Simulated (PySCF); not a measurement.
# PBE0/def2-SVP run of BeH2 (SMILES [H][Be][H])

Aim: the vertical ionisation energy of BeH2 at PBE0/def2-SVP, from 2 runs. Input form: a Python script.

The calculation is run with PySCF 2.14.0.

7 further runs of the same task are left out: 7 set aside as unsound or not needed.

### Step 1. Starting point

The species is BeH2 (3 atoms), meant as a singlet with charge 0. SMILES: `[H][Be][H]`. The shape comes from GFN2-xTB, which is rough for such elements, and wasn't checked as a minimum.

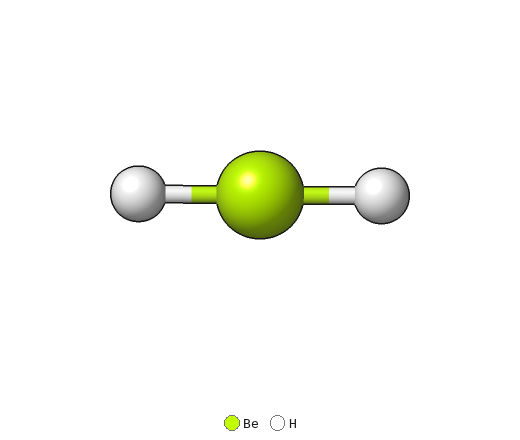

The structure, seen from a chosen angle (beryllium green, hydrogen white).

### Step 2. The energy at PBE0/def2-SVP

The input, run.py:

```python
from pyscf import gto, dft

mol = gto.Mole()
mol.atom = '''
Be  -0.000840  -0.000480  -0.000030
H   -0.018180  -0.022770   1.279120
H    0.019030   0.023250  -1.279100
'''
mol.spin = 0
mol.max_memory = 1860
mol.basis = 'def2-svp'
mol.verbose = 3
mol.charge = 0
mol.build()

ks = dft.RKS(mol)
ks.xc = 'pbe0'
ks.grids.level = 5
ks.conv_tol = 1e-10
ks.kernel()
if not ks.converged:
    ks = ks.newton().run(ks.mo_coeff, ks.mo_occ)

etot = ks.e_tot
print('Final energy', etot)
```

On the command line:

```sh
$ OMP_NUM_THREADS=1 python run.py
```

The log of the run:

```text
converged SCF energy = -15.8531936380461
Final energy -15.853193638046058
```

It took 1.3 s on 1 thread of Arm Neoverse V1, shared host; peak memory 0.17 GiB.

### Step 3. The doublet cation, same level

The input, input.py:

```python
from pyscf import gto, dft

mol = gto.Mole()
mol.atom = [
    ('Be', (-0.000840, -0.000480, -0.000030)),
    ('H', (-0.018180, -0.022770, 1.279120)),
    ('H', (0.019030, 0.023250, -1.279100)),
]
mol.spin = 1
mol.verbose = 3
mol.charge = 1
mol.basis = 'def2-svp'
mol.max_memory = 1860
mol.build()

mf = dft.UKS(mol)
mf.xc = 'pbe0'
mf.conv_tol = 1e-10
mf.grids.level = 5
mf.kernel()
if not mf.converged:
    mf = mf.newton().run(mf.mo_coeff, mf.mo_occ)

energy = mf.e_tot
print('Final energy', energy)
```

On the command line:

```sh
$ OMP_NUM_THREADS=1 python input.py
```

The log of the run:

```text
WARN: HOMO -0.357116010857035 >= LUMO -0.357116010857036

converged SCF energy = -15.4120020002948  <S^2> = 0.76324392  2S+1 = 2.0132004
Final energy -15.41200200029477
```

Run time: 2.1 s. Hardware: 1 thread of Arm Neoverse V1, shared host; peak memory 0.18 GiB.

### Step 4. What came out

Level: PBE0/def2-SVP.

| quantity | value |
| --- | --- |
| singlet BeH2: total energy | -15.85319 Eh |
| singlet BeH2: dipole moment | 0.00 D |
| singlet BeH2: HOMO energy | -8.94 eV |
| singlet BeH2: LUMO energy | -0.73 eV |
| singlet BeH2: HOMO–LUMO gap | 8.21 eV |
| doublet cation: total energy | -15.41200 Eh |
| doublet cation: HOMO energy (highest over α and β) | -17.71 eV |
| doublet cation: LUMO energy (lowest over α and β) | -15.08 eV |
| doublet cation: ⟨S²⟩ | 0.763 |
| vertical ionisation energy (to the doublet cation) | 12.005 eV |

**Reading.** Removing an electron at fixed nuclei costs 12.01 eV (1158 kJ/mol). The negative HOMO energy of the first species, 8.94 eV, lies 3.06 eV below that difference. Mulliken charges (singlet BeH2) run from -0.07 on H2 to +0.13 on Be1.
